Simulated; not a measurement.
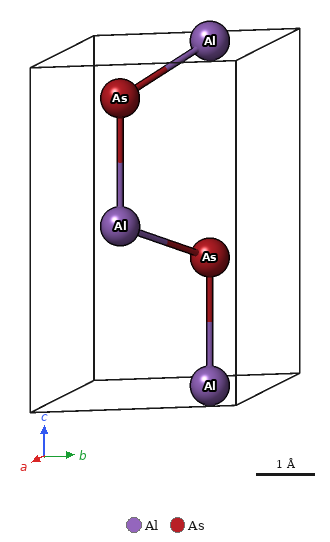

Fig. 1: The structure as given in the input (ball-and-stick view of the cell of the calculation, seen slightly off an axis).

## AlAs: single-point calculation

The run: single-point calculation of AlAs (4 atoms in the cell). Method and program: DFT, PBE, all-electron LAPW, scalar-relativistic, no spin polarisation.

It belongs to a series of runs on one base structure; here: wurtzite relaxed under pressure, LAPW.

Input:
```yaml
crystal:
  lattice:
    - [3.6680177894, 0.0, 0.0]
    - [-1.8340088947, 3.1765965872, 0.0]
    - [0.0, 0.0, 6.0867723711]
  atoms:
    - { symbol: Al, position: [0.3333333333, 0.6666666667, 0.0022542232] }
    - { symbol: Al, position: [0.6666666667, 0.3333333333, 0.5022542232] }
    - { symbol: As, position: [0.3333333333, 0.6666666667, 0.3737457768] }
    - { symbol: As, position: [0.6666666667, 0.3333333333, 0.8737457768] }
kpoints:
  mp_grid: { grid: [10, 10, 5] }
scf:
  occupations: { method: fermi_dirac, width: 0.05 }
hamiltonian:
  xc: pbe
  pseudopotentials: { kind: all_electron, lapw: { basis_error: 0.0005 } }
output:
  forces: true
  stress: true
  eigenvalues: true
  populations: true
```

Hardware: 1 thread of Intel Xeon (Sapphire Rapids), 64 GiB of memory available, shared host.

Run as:
```bash
dft run input.yaml --threads 1 --pin off --max-ram 3584MiB --backend cpu --events-out ev --progress --plain --runs-dir out
```

The program's output:
```
Al: projections on atomic orbitals take those of the free atom 1s2 2s2 2p6 3s2 3p1, of charge +0.00 (hamiltonian.pseudopotentials.projection_atoms)
As: projections on atomic orbitals take those of the free atom 1s2 2s2 2p6 3s2 3p6 3d10 4s2 4p3, of charge +0.00 (hamiltonian.pseudopotentials.projection_atoms)
LAPW: plane waves up to 9.555 Å⁻¹, error target 5.0e-4 eV per atom; small_component_spin mean_spin; Al in spheres of 1.051 Å, 11 of its electrons in bands, Dirac shells []; As in spheres of 1.206 Å, 23 of its electrons in bands, Dirac shells [] (how accurate: hamiltonian.pseudopotentials.lapw.basis_error, Limitations)
Engine: dft, x86_64-unknown-linux-gnu
Pseudopotentials: kind: all_electron
Pseudopotential: Al, LAPW, valence charge 11, lapw/all_electron/scalar/gaussian/Al, Koelling and Harmon's equation, gaussian nucleus
Pseudopotential: As, LAPW, valence charge 23, lapw/all_electron/scalar/gaussian/As, Koelling and Harmon's equation, gaussian nucleus
Functional definition: PBE
  parameter kappa = 0.804
  parameter beta = 0.06672455060314922
  exchange = pbe_x(kappa = kappa, mu = beta*pi^2/3)
  correlation = pbe_c(beta = beta)
Crystal: 4 atoms, lattice volume = 70.922 Å³
Basis set: ecut = 347.84972756867984 eV, 1051 PW (Γ), exchange–correlation at level 2
Bands: 41, of which v1, the nominal top of the filled ones, is band 34 counted from 1 (33 counted from 0)
Symmetry: 12 space group operations
Space group: P63mc (ITA 186), of the structure as read, at distance tolerance 4.1e-5 Å
k-points: 42 of 500 (time reversal used)
Non-local potential: Al, projectors of the file, none
Non-local potential: As, projectors of the file, none
Initial density: superposition of atomic densities (chi_scale 0.1, normalization cell, long waves kept (reshape's long-wave potential 0.00 eV rms))
Initial wavefunctions: plane waves of lowest kinetic energy (no species holds an atomic orbital)
Functional: x = pbe(κ = 0.804, μ = 0.2195149727645171), c = pbe(β = 0.06672455060314922)
iter 1 solved again at ethr=3.01e-3 eV; its pass at ethr=1.00e-1 eV (dr2=2.05e0 eV) is discarded
SCF iter   1: F=—  HF=-136263.459113 eV  |F-HF|=—  |Δ(HF+E_count)|=         —  Δρ=4.65e-2  dr2=2.05e0  ethr=3.01e-3  ⟨swp⟩=2.0  Hψ=11244  notcnv=0
preconditioner: auto → Resta (q_TF=auto, 2.709 Å⁻¹)  ε∞=3.5  [insulator: Δε(μ)=2.023 eV  Ē_g=11.081 eV  σ=0.050 eV  W_gap=1.00  n_scr=22 (ndim 8)  ℏωp=17.6 eV  f_vac=0.000  D(μ)=0.00/eV (n_scr^D=0)  ε∞_Penn≈3.5]
SCF iter   2: F=—  HF=-136263.075722 eV  |F-HF|=—  |Δ(HF+E_count)|=   3.83e-1  Δρ=2.74e-2  dr2=7.44e-1  ethr=3.01e-3  ⟨swp⟩=2.0  Hψ=4998  notcnv=0
iter 3 solved again at ethr=3.39e-5 eV; its pass at ethr=1.09e-3 eV (dr2=2.30e-2 eV) is discarded
SCF iter   3: F=—  HF=-136262.914299 eV  |F-HF|=—  |Δ(HF+E_count)|=   1.61e-1  Δρ=4.24e-3  dr2=2.30e-2  ethr=3.39e-5  ⟨swp⟩=2.0  Hψ=8535  notcnv=0
SCF iter   4: F=—  HF=-136262.919774 eV  |F-HF|=—  |Δ(HF+E_count)|=         —  Δρ=9.18e-4  dr2=8.87e-4  ethr=3.38e-5  ⟨swp⟩=2.0  Hψ=4924  notcnv=0
the basis was enlarged: its passes take 1004.8 KiB over the memory plan, 1 of 1 planned eigensolver slots
SCF iter   5: F=—  HF=-136262.918332 eV  |F-HF|=—  |Δ(HF+E_count)|=   1.44e-3  Δρ=6.91e-4  dr2=3.12e-4  ethr=1.30e-6  ⟨swp⟩=2.3  Hψ=4715  notcnv=0
SCF iter   6: F=—  HF=-136262.918612 eV  |F-HF|=—  |Δ(HF+E_count)|=   2.80e-4  Δρ=2.54e-4  dr2=4.75e-5  ethr=4.59e-7  ⟨swp⟩=3.0  Hψ=4968  notcnv=0
SCF iter   7: F=—  HF=-136262.918691 eV  |F-HF|=—  |Δ(HF+E_count)|=   7.91e-5  Δρ=5.92e-5  dr2=2.99e-6  ethr=6.99e-8  ⟨swp⟩=3.0  Hψ=5040  notcnv=0
SCF iter   8: F=—  HF=-136262.918698 eV  |F-HF|=—  |Δ(HF+E_count)|=   6.86e-6  Δρ=1.38e-5  dr2=1.57e-7  ethr=4.39e-9  ⟨swp⟩=3.0  Hψ=5040  notcnv=0
SCF iter   9: F=-136262.918698 eV  HF=-136262.918698 eV  |F-HF|=1.40e-9  |Δ(HF+E_count)|=   2.76e-7  Δρ=2.48e-6  dr2=4.83e-9  ethr=2.31e-10  ⟨swp⟩=3.0  Hψ=5040  notcnv=0
SCF 1 converged in 9 iterations: F = -136262.918698 eV  dr2 = 4.83e-9
```

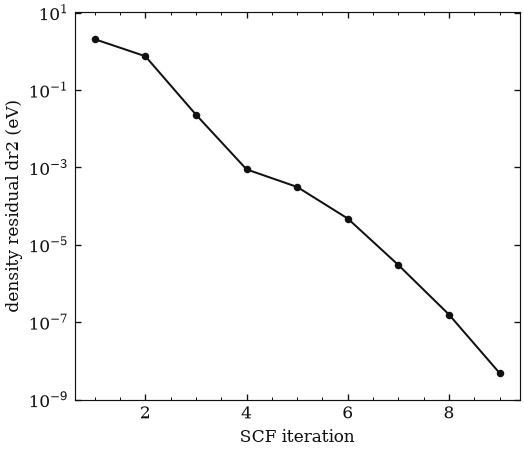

Fig. 2: Convergence of the self-consistent field: density residual dr2 against the SCF iteration. The residual falls at every step.

```
SCF converged after 9 iterations
Free energy (F): -136262.918698 eV
Harris-Foulkes:  -136262.918698 eV  (|F-HF|=1.40e-9)
Internal energy: -136262.918698 eV  (E = F + TS)
E sigma→0 (E₀):  -136262.918698 eV
Entropy (-TS):   -0.000000 eV (-0.000 meV/atom)
Fermi energy:    11.577290 eV
--- Per-component energies (eV) ---
  E_band       = -3492.876072
  E_kinetic    = 139079.473627
  E_xc         = -5587.734352
  E_electrostatic = -269754.657973  (all electrons and nuclei)
  E_smearing   = -0.000000  (= −TS)
  E_closure    = 0.000000  (closes the sum)
  E_atoms      = -136246.083673  (free atoms, spherical and without spin; not in F)
  Σ components = -136262.918698   (vs F -136262.918698, Δ=0.00e0)
  Basis errors (estimates in eV, not in F): energy 2.3e-4 per atom: plane waves 2.1e-4 (1.2e-4 summed), levels above the bands 3.4e-53, relativity 2.1e-8, radial functions 2.0e-5, core shells 3.1e-12; eigenvalues (radial functions only) 4.9e-7; not estimated: angular momenta, meshes, grids; target (lapw.basis_error) 5.0e-4; muffin-tin radii Al 1.051 Å, As 1.206 Å
--- Forces (eV/Å), atoms counted from 1 ---
  atom   1  Al    -0.00000000     0.00000000    -0.00015700
  atom   2  Al     0.00000000     0.00000000    -0.00015700
  atom   3  As     0.00000000     0.00000000     0.00015565
  atom   4  As    -0.00000000     0.00000000     0.00015565
  max |Σ_I F_I| component: 2.70e-6 eV/Å
--- Stress (GPa, compression-positive) ---
       33.870544       0.000000       0.000000
        0.000000      33.870544       0.000000
        0.000000       0.000000      33.872197
  P = ⅓ Tr σ = 33.8711 GPa (338.711 kbar)
--- Band table (eV; the first three rows and the last of 42) ---
  k-point 0: bands = ["-173.3546", "-173.3546", "-116.7349", "-116.7349", "-116.7276", "-116.7276", "-116.7276", "-116.7276", "-91.8686", "-91.8686", "-53.3265", "-53.3258", "-53.3248", "-53.3248", "-53.3247", "-53.3247", "-23.8280", "-23.8275", "-23.8222", "-23.8222", "-23.8210", "-23.8210", "-23.8019", "-23.8019", "-23.8000", "-23.8000", "-2.8055", "-0.7858", "3.7759", "9.6644", "9.6644", "10.5353", "10.8559", "10.8559", "13.5651", "14.7387", "15.1664", "15.1664", "15.8326", "17.0003", "17.0003"]
  k-point 1: bands = ["-173.3546", "-173.3546", "-116.7349", "-116.7349", "-116.7276", "-116.7276", "-116.7276", "-116.7276", "-91.8686", "-91.8686", "-53.3264", "-53.3258", "-53.3248", "-53.3248", "-53.3247", "-53.3247", "-23.8279", "-23.8276", "-23.8221", "-23.8221", "-23.8212", "-23.8212", "-23.8017", "-23.8017", "-23.8002", "-23.8002", "-2.6760", "-1.1005", "4.3542", "9.4576", "9.7580", "9.7580", "10.7160", "10.7160", "13.7108", "15.2230", "15.2230", "15.4494", "15.8521", "16.6434", "16.6434"]
  k-point 2: bands = ["-173.3546", "-173.3546", "-116.7349", "-116.7349", "-116.7276", "-116.7276", "-116.7276", "-116.7276", "-91.8686", "-91.8686", "-53.3262", "-53.3260", "-53.3248", "-53.3248", "-53.3248", "-53.3248", "-23.8278", "-23.8277", "-23.8218", "-23.8218", "-23.8215", "-23.8215", "-23.8012", "-23.8012", "-23.8007", "-23.8007", "-2.2996", "-1.7262", "5.7574", "7.5678", "10.0192", "10.0192", "10.3815", "10.3815", "14.1339", "14.7768", "15.4835", "15.4835", "15.9987", "15.9987", "17.6078"]
  k-point 41: bands = ["-173.3546", "-173.3546", "-116.7349", "-116.7349", "-116.7276", "-116.7276", "-116.7276", "-116.7276", "-91.8686", "-91.8686", "-53.3261", "-53.3261", "-53.3253", "-53.3253", "-53.3252", "-53.3251", "-23.8259", "-23.8259", "-23.8212", "-23.8211", "-23.8206", "-23.8202", "-23.8008", "-23.8005", "-23.7999", "-23.7996", "-0.2002", "-0.0643", "4.4669", "4.6063", "6.0912", "6.6619", "8.7067", "9.0805", "13.8685", "14.0739", "14.6823", "16.2849", "18.1225", "18.1849", "18.7378"]
--- Löwdin populations: 4 sites ---
  site symbol       q [e]
     0     Al     12.6419
     1     Al     12.6419
     2     As     33.2981
     3     As     33.2981
  spilling = 0.001303 (of n_electrons = 92.000000)
```

File populations.tsv:
```
# site	symbol	l	j	q
# orbitals = lowdin
# n_electrons = 92.000000
# spilling = 0.001303
# projection_atom_Al: 1s2 2s2 2p6 3s2 3p1
# projection_atom_As: 1s2 2s2 2p6 3s2 3p6 3d10 4s2 4p3
0	Al	0_1S	-	1.999768
0	Al	0_2S	-	1.979446
0	Al	0_3S	-	0.804405
0	Al	1_2P	-	5.993583
0	Al	1_3P	-	1.864712
1	Al	0_1S	-	1.999768
1	Al	0_2S	-	1.979446
1	Al	0_3S	-	0.804405
1	Al	1_2P	-	5.993583
1	Al	1_3P	-	1.864712
2	As	0_1S	-	1.999976
2	As	0_2S	-	1.998848
2	As	0_3S	-	1.975887
2	As	0_4S	-	1.335528
2	As	1_2P	-	5.999980
2	As	1_3P	-	5.994156
2	As	1_4P	-	3.998605
2	As	2_3D	-	9.995164
3	As	0_1S	-	1.999976
3	As	0_2S	-	1.998848
3	As	0_3S	-	1.975887
3	As	0_4S	-	1.335528
3	As	1_2P	-	5.999980
3	As	1_3P	-	5.994156
3	As	1_4P	-	3.998605
3	As	2_3D	-	9.995164
```

Results in brief:

```json
{"quantity": "outcome", "value": "converged"}
{"quantity": "space group (tolerance 0.01 Å)", "value": "P6₃mc (186)"}
{"quantity": "electrons in bands (core shells apart)", "value": "68"}
{"quantity": "free energy", "value": "−136262.9187 eV"}
{"quantity": "Fermi energy", "value": "11.577 eV"}
{"quantity": "pressure", "value": "33.87 GPa"}
{"quantity": "largest force (length of the vector)", "value": "under 0.001 eV/Å"}
{"quantity": "wall time", "value": "53 s"}
{"quantity": "peak memory", "value": "0.53 GiB"}
```

Remarks:

The cell is under a pressure of 34 GPa at this level, so it is not at its equilibrium volume.
